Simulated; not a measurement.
## Molecular dynamics of CH₆AlNOSi (part 2 of 2)

Continued. System: CH₆AlNOSi. Method: RKS PBE-d3bj/6-31G*. The geometry comes from this level: PBE0-D4/def2-TZVP.

Geometry of the input (Å):
```
Si -0.8618  -0.9363  0.9030
O  0.5435  -0.2451  1.3286
C  0.6533  0.8574  0.3649
N  1.4791  0.5397  -0.7669
Al -0.1534  0.5636  -1.3908
H  -0.9425  -2.3303  1.4070
H  -0.9088  -1.0954  -0.6424
H  -2.0860  -0.1692  1.2328
H  0.8944  1.7557  0.9317
H  2.4474  0.2868  -0.6459
H  -0.9997  0.7162  -2.7014
```

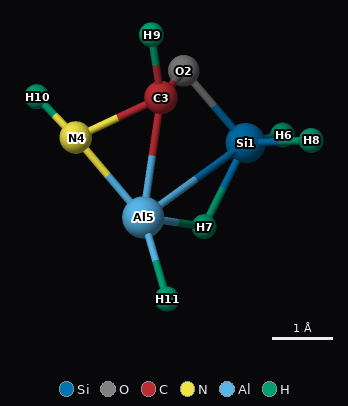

Figure 1. The geometry at step 20 of the log (ball-and-stick view, seen at a tilt; atoms are numbered from 1 in the order of the input).

Trajectory as extended XYZ, continued:
```
11
Properties=species:S:1:pos:R:3:forces:R:3 step=9 time_fs=4.5 energy=-19130.83622 temperature=957.2
Si   -0.8647   -0.9369    0.8902   -1.8449  -0.2907   0.8319
O     0.5602   -0.2734    1.3133    0.5508  -0.2453   0.2872
C     0.6077    0.9366    0.4044    1.8814  -0.8616  -0.6632
N     1.4911    0.5623   -0.7960    1.1087   0.4210   1.7923
Al   -0.1441    0.5227   -1.3869   -1.2791   0.9904  -1.0661
H    -1.1302   -2.3635    1.5761    0.4256   1.1143  -0.9320
H    -0.9238   -1.0079   -0.7587   -0.2209  -0.4612   0.8913
H    -2.0300    0.0140    1.3034    0.4696  -0.7363  -0.5189
H     1.1342    1.6458    1.0902   -0.8154   0.3020  -0.6942
H     2.4794    0.3399   -0.5216   -1.0321   0.0294  -0.6752
H    -1.1784    0.8398   -2.6795    0.7564  -0.2619   0.7469
11
Properties=species:S:1:pos:R:3:forces:R:3 step=10 time_fs=5.0 energy=-19130.73676 temperature=872.5
Si   -0.8658   -0.9372    0.8890   -1.8272  -0.1885   0.9129
O     0.5625   -0.2767    1.3120    0.4950  -0.2242   0.2222
C     0.6032    0.9432    0.4069    2.3916  -0.4753  -0.1830
N     1.4936    0.5651   -0.7980    0.6497   0.5441   1.7696
Al   -0.1436    0.5184   -1.3869   -1.2467   1.0667  -1.0455
H    -1.1474   -2.3562    1.5863    0.4551   1.0973  -0.9646
H    -0.9276   -1.0024   -0.7634   -0.2278  -0.4914   0.9162
H    -2.0195    0.0278    1.3065    0.4535  -0.7628  -0.5414
H     1.1640    1.6564    1.1177   -1.2613  -0.2168  -1.2318
H     2.4692    0.3471   -0.5147   -0.6762  -0.0651  -0.6135
H    -1.1916    0.8513   -2.6702    0.7941  -0.2841   0.7588
11
Properties=species:S:1:pos:R:3:forces:R:3 step=11 time_fs=5.5 energy=-19130.62803 temperature=779.9
Si   -0.8670   -0.9375    0.8879   -1.7773  -0.0749   0.9805
O     0.5650   -0.2801    1.3106    0.4384  -0.1953   0.1592
C     0.5991    0.9498    0.4093    2.7883  -0.2473   0.1592
N     1.4964    0.5679   -0.7996    0.0890   0.6832   1.6932
Al   -0.1433    0.5143   -1.3870   -1.1931   1.1339  -1.0004
H    -1.1634   -2.3463    1.5942    0.4775   1.0501  -0.9796
H    -0.9320   -0.9981   -0.7659   -0.2308  -0.5151   0.9236
H    -2.0079    0.0397    1.3084    0.4171  -0.7709  -0.5537
H     1.1908    1.6666    1.1423   -1.6063  -0.5820  -1.6253
H     2.4574    0.3542   -0.5092   -0.2207  -0.1787  -0.5100
H    -1.2029    0.8621   -2.6591    0.8178  -0.3031   0.7532
11
Properties=species:S:1:pos:R:3:forces:R:3 step=12 time_fs=6.0 energy=-19130.52283 temperature=690.2
Si   -0.8683   -0.9378    0.8869   -1.6949   0.0496   1.0331
O     0.5675   -0.2834    1.3093    0.3800  -0.1624   0.0996
C     0.5956    0.9563    0.4118    3.0792  -0.1437   0.3810
N     1.4991    0.5708   -0.8010   -0.5402   0.8325   1.5714
Al   -0.1430    0.5103   -1.3872   -1.1208   1.1914  -0.9309
H    -1.1784   -2.3339    1.5998    0.4919   0.9728  -0.9763
H    -0.9369   -0.9950   -0.7662   -0.2299  -0.5317   0.9137
H    -1.9953    0.0498    1.3089    0.3611  -0.7602  -0.5556
H     1.2138    1.6754    1.1630   -1.8575  -0.8245  -1.8952
H     2.4451    0.3608   -0.5049    0.3040  -0.3055  -0.3715
H    -1.2122    0.8722   -2.6461    0.8271  -0.3184   0.7308
11
Properties=species:S:1:pos:R:3:forces:R:3 step=13 time_fs=6.5 energy=-19130.43244 temperature=613.1
Si   -0.8698   -0.9381    0.8860   -1.5796   0.1847   1.0693
O     0.5701   -0.2868    1.3080    0.3194  -0.1285   0.0445
C     0.5928    0.9627    0.4144    3.2791  -0.1314   0.5056
N     1.5017    0.5739   -0.8021   -1.1810   0.9816   1.4218
Al   -0.1428    0.5064   -1.3874   -1.0329   1.2383  -0.8377
H    -1.1921   -2.3191    1.6030    0.4972   0.8646  -0.9538
H    -0.9424   -0.9932   -0.7643   -0.2249  -0.5408   0.8868
H    -1.9818    0.0581    1.3081    0.2860  -0.7297  -0.5471
H     1.2324    1.6822    1.1792   -2.0292  -0.9743  -2.0666
H     2.4334    0.3667   -0.5015    0.8446  -0.4348  -0.2145
H    -1.2195    0.8815   -2.6314    0.8213  -0.3296   0.6917
11
Properties=species:S:1:pos:R:3:forces:R:3 step=14 time_fs=7.0 energy=-19130.36654 temperature=557.0
Si   -0.8714   -0.9383    0.8851   -1.4314   0.3310   1.0873
O     0.5727   -0.2903    1.3067    0.2565  -0.0957  -0.0051
C     0.5906    0.9691    0.4170    3.4025  -0.1853   0.5522
N     1.5041    0.5771   -0.8029   -1.7543   1.1156   1.2721
Al   -0.1427    0.5026   -1.3878   -0.9325   1.2738  -0.7214
H    -1.2047   -2.3023    1.6039    0.4923   0.7242  -0.9107
H    -0.9484   -0.9926   -0.7603   -0.2160  -0.5423   0.8427
H    -1.9676    0.0647    1.3060    0.1923  -0.6790  -0.5280
H     1.2461    1.6866    1.1904   -2.1351  -1.0548  -2.1604
H     2.4239    0.3716   -0.4986    1.3258  -0.5514  -0.0649
H    -1.2249    0.8901   -2.6151    0.7999  -0.3360   0.6362
11
Properties=species:S:1:pos:R:3:forces:R:3 step=15 time_fs=7.5 energy=-19130.33280 temperature=528.4
Si   -0.8732   -0.9386    0.8843   -1.2503   0.4892   1.0857
O     0.5754   -0.2937    1.3055    0.1916  -0.0650  -0.0486
C     0.5890    0.9755    0.4198    3.4590  -0.2899   0.5331
N     1.5063    0.5805   -0.8036   -2.1722   1.2172   1.1552
Al   -0.1427    0.4989   -1.3882   -0.8223   1.2973  -0.5831
H    -1.2161   -2.2837    1.6027    0.4759   0.5504  -0.8455
H    -0.9549   -0.9934   -0.7543   -0.2036  -0.5365   0.7812
H    -1.9530    0.0696    1.3027    0.0810  -0.6080  -0.4983
H     1.2546    1.6886    1.1964   -2.1845  -1.0802  -2.1897
H     2.4174    0.3751   -0.4959    1.6634  -0.6374   0.0459
H    -1.2283    0.8978   -2.5972    0.7620  -0.3371   0.5640
11
Properties=species:S:1:pos:R:3:forces:R:3 step=16 time_fs=8.0 energy=-19130.33506 temperature=530.3
Si   -0.8751   -0.9387    0.8837   -1.0374   0.6604   1.0638
O     0.5781   -0.2971    1.3042    0.1253  -0.0368  -0.0854
C     0.5882    0.9819    0.4227    3.4520  -0.4392   0.4521
N     1.5080    0.5842   -0.8040   -2.3632   1.2715   1.1006
Al   -0.1428    0.4953   -1.3886   -0.7041   1.3083  -0.4237
H    -1.2263   -2.2638    1.5994    0.4468   0.3423  -0.7570
H    -0.9620   -0.9955   -0.7464   -0.1879  -0.5239   0.7022
H    -1.9381    0.0731    1.2981   -0.0463  -0.5168  -0.4585
H     1.2580    1.6879    1.1972   -2.1803  -1.0564  -2.1595
H     2.4150    0.3772   -0.4930    1.7883  -0.6772   0.0903
H    -1.2300    0.9048   -2.5780    0.7067  -0.3321   0.4752
11
Properties=species:S:1:pos:R:3:forces:R:3 step=17 time_fs=8.5 energy=-19130.37064 temperature=560.5
Si   -0.8770   -0.9389    0.8831   -0.7945   0.8451   1.0218
O     0.5808   -0.3006    1.3029    0.0587  -0.0105  -0.1155
C     0.5881    0.9881    0.4256    3.3781  -0.6366   0.3049
N     1.5093    0.5880   -0.8043   -2.2994   1.2712   1.1230
Al   -0.1430    0.4918   -1.3891   -0.5788   1.3067  -0.2445
H    -1.2355   -2.2431    1.5943    0.4043   0.1005  -0.6449
H    -0.9694   -0.9988   -0.7368   -0.1695  -0.5053   0.6054
H    -1.9234    0.0754    1.2924   -0.1873  -0.4069  -0.4093
H     1.2561    1.6848    1.1929   -2.1183  -0.9809  -2.0658
H     2.4169    0.3776   -0.4900    1.6734  -0.6631   0.0551
H    -1.2299    0.9109   -2.5577    0.6332  -0.3203   0.3696
11
Properties=species:S:1:pos:R:3:forces:R:3 step=18 time_fs=9.0 energy=-19130.42918 temperature=610.0
Si   -0.8790   -0.9389    0.8826   -0.5257   1.0428   0.9620
O     0.5835   -0.3040    1.3015   -0.0074   0.0152  -0.1386
C     0.5886    0.9943    0.4287    3.2264  -0.8940   0.0781
N     1.5103    0.5921   -0.8043   -2.0073   1.2199   1.2169
Al   -0.1431    0.4885   -1.3896   -0.4460   1.2925  -0.0470
H    -1.2438   -2.2222    1.5877    0.3482  -0.1721  -0.5100
H    -0.9773   -1.0033   -0.7257   -0.1490  -0.4817   0.4911
H    -1.9091    0.0766    1.2858   -0.3386  -0.2808  -0.3519
H     1.2492    1.6793    1.1836   -1.9867  -0.8430  -1.8956
H     2.4227    0.3764   -0.4868    1.3448  -0.5978  -0.0527
H    -1.2283    0.9163   -2.5364    0.5413  -0.3010   0.2478
11
Properties=species:S:1:pos:R:3:forces:R:3 step=19 time_fs=9.5 energy=-19130.49403 temperature=664.9
Si   -0.8811   -0.9389    0.8822   -0.2371   1.2511   0.8886
O     0.5862   -0.3075    1.3002   -0.0716   0.0421  -0.1551
C     0.5898    1.0002    0.4317    2.9787  -1.2325  -0.2498
N     1.5109    0.5964   -0.8041   -1.5575   1.1306   1.3596
Al   -0.1434    0.4853   -1.3901   -0.3047   1.2661   0.1668
H    -1.2511   -2.2016    1.5798    0.2795  -0.4693  -0.3553
H    -0.9856   -1.0090   -0.7135   -0.1268  -0.4541   0.3598
H    -1.8957    0.0772    1.2783   -0.4954  -0.1428  -0.2885
H     1.2375    1.6717    1.1697   -1.7666  -0.6235  -1.6275
H     2.4318    0.3738   -0.4837    0.8705  -0.4938  -0.2092
H    -1.2255    0.9209   -2.5146    0.4309  -0.2738   0.1106
11
Properties=species:S:1:pos:R:3:forces:R:3 step=20 time_fs=10.0 energy=-19130.54557 temperature=708.4
Si   -0.8832   -0.9388    0.8819    0.0617   1.4650   0.8088
O     0.5889   -0.3109    1.2988   -0.1327   0.0723  -0.1656
C     0.5916    1.0059    0.4347    2.6122  -1.6801  -0.7066
N     1.5112    0.6009   -0.8037   -1.0374   1.0202   1.5214
Al   -0.1436    0.4822   -1.3907   -0.1542   1.2281   0.3937
H    -1.2579   -2.1822    1.5711    0.2009  -0.7802  -0.1867
H    -0.9941   -1.0158   -0.7004   -0.1035  -0.4238   0.2131
H    -1.8834    0.0775    1.2702   -0.6515   0.0013  -0.2214
H     1.2216    1.6627    1.1520   -1.4334  -0.2964  -1.2332
H     2.4429    0.3700   -0.4812    0.3348  -0.3680  -0.3834
H    -1.2216    0.9249   -2.4925    0.3031  -0.2383  -0.0400
11
Properties=species:S:1:pos:R:3:forces:R:3 step=21 time_fs=10.5 energy=-19130.56499 temperature=724.5
Si   -0.8853   -0.9385    0.8817    0.3583   1.6761   0.7326
O     0.5916   -0.3143    1.2974   -0.1896   0.1080  -0.1708
C     0.5939    1.0113    0.4375    2.1048  -2.2676  -1.3195
N     1.5114    0.6055   -0.8031   -0.5260   0.9053   1.6749
Al   -0.1439    0.4792   -1.3911    0.0054   1.1799   0.6293
H    -1.2641   -2.1647    1.5620    0.1167  -1.0887  -0.0131
H    -1.0029   -1.0235   -0.6869   -0.0794  -0.3918   0.0535
H    -1.8726    0.0777    1.2615   -0.7995   0.1434  -0.1540
H     1.2022    1.6529    1.1313   -0.9637   0.1673  -0.6843
H     2.4549    0.3653   -0.4795   -0.1871  -0.2368  -0.5472
H    -1.2169    0.9284   -2.4705    0.1602  -0.1949  -0.2013
11
Properties=species:S:1:pos:R:3:forces:R:3 step=22 time_fs=11.0 energy=-19130.53836 temperature=701.6
Si   -0.8873   -0.9381    0.8815    0.6367   1.8726   0.6716
O     0.5943   -0.3177    1.2960   -0.2410   0.1512  -0.1717
C     0.5966    1.0162    0.4401    1.4496  -3.0149  -2.1001
N     1.5114    0.6103   -0.8022   -0.0798   0.7979   1.8006
Al   -0.1442    0.4763   -1.3915    0.1719   1.1229   0.8673
H    -1.2701   -2.1497    1.5528    0.0337  -1.3742   0.1538
H    -1.0119   -1.0323   -0.6731   -0.0549  -0.3590  -0.1151
H    -1.8638    0.0783    1.2524   -0.9309   0.2743  -0.0898
H     1.1805    1.6436    1.1090   -0.3492   0.7867   0.0332
H     2.4664    0.3601   -0.4792   -0.6419  -0.1128  -0.6807
H    -1.2119    0.9313   -2.4489    0.0058  -0.1447  -0.3691
11
Properties=species:S:1:pos:R:3:forces:R:3 step=23 time_fs=11.5 energy=-19130.46276 temperature=637.6
Si   -0.8893   -0.9376    0.8813    0.8796   2.0404   0.6381
O     0.5969   -0.3211    1.2946   -0.2864   0.2025  -0.1693
C     0.5996    1.0205    0.4423    0.6794  -3.9050  -3.0167
N     1.5115    0.6153   -0.8009    0.2687   0.7054   1.8877
Al   -0.1444    0.4734   -1.3919    0.3411   1.0594   1.0997
H    -1.2760   -2.1380    1.5440   -0.0401  -1.6129   0.3003
H    -1.0210   -1.0418   -0.6597   -0.0301  -0.3261  -0.2873
H    -1.8572    0.0796    1.2431   -1.0371   0.3840  -0.0321
H     1.1580    1.6361    1.0867    0.3791   1.5461   0.8907
H     2.4764    0.3545   -0.4805   -0.9996  -0.0044  -0.7736
H    -1.2069    0.9340   -2.4283   -0.1546  -0.0895  -0.5375
11
Properties=species:S:1:pos:R:3:forces:R:3 step=24 time_fs=12.0 energy=-19130.35447 temperature=546.8
Si   -0.8912   -0.9368    0.8813    1.0697   2.1646   0.6421
O     0.5995   -0.3245    1.2931   -0.3255   0.2608  -0.1645
C     0.6028    1.0240    0.4439   -0.1071  -4.8493  -3.9623
N     1.5116    0.6204   -0.7993    0.5055   0.6312   1.9313
Al   -0.1447    0.4707   -1.3921    0.5061   0.9919   1.3171
H    -1.2819   -2.1302    1.5359   -0.0962  -1.7813   0.4130
H    -1.0302   -1.0522   -0.6469   -0.0048  -0.2935  -0.4565
H    -1.8531    0.0818    1.2337   -1.1104   0.4633   0.0159
H     1.1364    1.6324    1.0666    1.1240   2.3607   1.7860
H     2.4840    0.3490   -0.4836   -1.2475   0.0835  -0.8224
H    -1.2022    0.9364   -2.4089   -0.3137  -0.0320  -0.6999
11
Properties=species:S:1:pos:R:3:forces:R:3 step=25 time_fs=12.5 energy=-19130.25278 temperature=462.4
Si   -0.8931   -0.9359    0.8812    1.1925   2.2330   0.6888
O     0.6020   -0.3278    1.2916   -0.3591   0.3229  -0.1580
C     0.6059    1.0266    0.4446   -0.7431  -5.6677  -4.7454
N     1.5118    0.6256   -0.7974    0.6278   0.5760   1.9297
Al   -0.1449    0.4681   -1.3922    0.6579   0.9240   1.5089
H    -1.2882   -2.1267    1.5288   -0.1272  -1.8604   0.4815
H    -1.0394   -1.0633   -0.6352    0.0212  -0.2611  -0.6145
H    -1.8517    0.0850    1.2244   -1.1447   0.5048   0.0523
H     1.1175    1.6343    1.0507    1.7201   3.0569   2.5326
H     2.4886    0.3437   -0.4888   -1.3826   0.1478  -0.8280
H    -1.1983    0.9387   -2.3912   -0.4629   0.0239  -0.8481
11
Properties=species:S:1:pos:R:3:forces:R:3 step=26 time_fs=13.0 energy=-19130.20765 temperature=425.6
Si   -0.8948   -0.9348    0.8813    1.2395   2.2383   0.7764
O     0.6045   -0.3311    1.2901   -0.3882   0.3842  -0.1501
C     0.6089    1.0280    0.4444   -1.0495  -6.1302  -5.1458
N     1.5121    0.6309   -0.7952    0.6381   0.5400   1.8827
Al   -0.1450    0.4656   -1.3922    0.7863   0.8593   1.6646
H    -1.2947   -2.1276    1.5228   -0.1284  -1.8401   0.5004
H    -1.0486   -1.0750   -0.6250    0.0486  -0.2286  -0.7530
H    -1.8530    0.0895    1.2152   -1.1369   0.5042   0.0763
H     1.1027    1.6435    1.0409    1.9893   3.4125   2.9157
H     2.4899    0.3387   -0.4958   -1.4062   0.1862  -0.7932
H    -1.1955    0.9411   -2.3755   -0.5926   0.0741  -0.9739
11
Properties=species:S:1:pos:R:3:forces:R:3 step=27 time_fs=13.5 energy=-19130.24968 temperature=461.3
Si   -0.8964   -0.9335    0.8814    1.2092   2.1808   0.8957
O     0.6069   -0.3343    1.2885   -0.4141   0.4404  -0.1411
C     0.6117    1.0282    0.4432   -0.9399  -6.0724  -5.0341
N     1.5125    0.6362   -0.7926    0.5403   0.5242   1.7917
Al   -0.1450    0.4631   -1.3921    0.8809   0.8021   1.7751
H    -1.3015   -2.1329    1.5180   -0.0992  -1.7210   0.4707
H    -1.0576   -1.0872   -0.6166    0.0779  -0.1950  -0.8638
H    -1.8570    0.0952    1.2062   -1.0870   0.4611   0.0881
H     1.0926    1.6608    1.0381    1.8459   3.2697   2.8089
H     2.4878    0.3342   -0.5048   -1.3206   0.1961  -0.7217
H    -1.1941    0.9437   -2.3621   -0.6935   0.1141  -1.0695
11
Properties=species:S:1:pos:R:3:forces:R:3 step=28 time_fs=14.0 energy=-19130.36625 temperature=559.1
Si   -0.8979   -0.9320    0.8816    1.1080   2.0677   1.0319
O     0.6093   -0.3375    1.2870   -0.4377   0.4887  -0.1313
C     0.6143    1.0271    0.4410   -0.4849  -5.5044  -4.4592
N     1.5130    0.6417   -0.7897    0.3395   0.5307   1.6599
Al   -0.1450    0.4607   -1.3917    0.9329   0.7563   1.8343
H    -1.3086   -2.1423    1.5144   -0.0427  -1.5150   0.3994
H    -1.0665   -1.0999   -0.6103    0.1099  -0.1593  -0.9402
H    -1.8636    0.1020    1.1973   -0.9985   0.3793   0.0894
H     1.0870    1.6860    1.0420    1.3599   2.6412   2.2622
H     2.4826    0.3301   -0.5156   -1.1288   0.1749  -0.6178
H    -1.1944    0.9465   -2.3513   -0.7575   0.1400  -1.1285
11
Properties=species:S:1:pos:R:3:forces:R:3 step=29 time_fs=14.5 energy=-19130.51041 temperature=680.8
Si   -0.8993   -0.9303    0.8818    0.9481   1.9114   1.1669
O     0.6116   -0.3406    1.2854   -0.4596   0.5286  -0.1211
C     0.6168    1.0250    0.4378    0.1357  -4.6021  -3.6131
N     1.5135    0.6473   -0.7865    0.0437   0.5623   1.4933
Al   -0.1449    0.4584   -1.3913    0.9361   0.7253   1.8394
H    -1.3158   -2.1553    1.5117    0.0347  -1.2424   0.2979
H    -1.0751   -1.1131   -0.6062    0.1452  -0.1201  -0.9775
H    -1.8726    0.1098    1.1887   -0.8775   0.2656   0.0825
H     1.0846    1.7176    1.0513    0.7099   1.7023   1.4661
H     2.4746    0.3265   -0.5278   -0.8368   0.1203  -0.4871
H    -1.1965    0.9497   -2.3432   -0.7794   0.1487  -1.1473
11
Properties=species:S:1:pos:R:3:forces:R:3 step=30 time_fs=15.0 energy=-19130.63278 temperature=785.1
Si   -0.9007   -0.9285    0.8822    0.7458   1.7269   1.2836
O     0.6138   -0.3436    1.2838   -0.4800   0.5606  -0.1106
C     0.6193    1.0219    0.4340    0.7428  -3.5929  -2.7094
N     1.5141    0.6530   -0.7831   -0.3314   0.6203   1.3005
Al   -0.1447    0.4561   -1.3906    0.8878   0.7107   1.7916
H    -1.3228   -2.1714    1.5097    0.1250  -0.9274   0.1792
H    -1.0833   -1.1264   -0.6044    0.1841  -0.0764  -0.9741
H    -1.8837    0.1181    1.1803   -0.7321   0.1292   0.0701
H     1.0839    1.7532    1.0641    0.0731   0.6773   0.6316
H     2.4647    0.3231   -0.5412   -0.4580   0.0326  -0.3374
H    -1.2004    0.9532   -2.3379   -0.7570   0.1390  -1.1250
```

Key numbers:

- outcome: finished
- mean temperature over the second half: 599 K
- trajectory: 30 steps, 15 fs
- ensemble: nvt_nose_hoover
- temperature in the input: 1500 K
- time step: 0.5 fs
- potential energy (last step): −19130.6328 eV
- mean-field energy (last step): −19130.3762 eV
- dispersion energy (last step): −0.2566 eV
- SCF solution under orbital rotations (last step): stable
- largest force (length of the vector) (last step): 4.561 eV/Å
- dipole moment (last step): 1.93 D
- wall time: 22 s (CPU time 78 s)
- peak memory: 0.54 GiB

Notes:

So short a trajectory is not equilibrated. The mean temperature stays far from the 1500 K of the thermostat over the second half: the run isn't equilibrated.

Hardware: 4 threads of Intel Xeon Platinum 8581C. The host was shared with other jobs. The program was a development build.
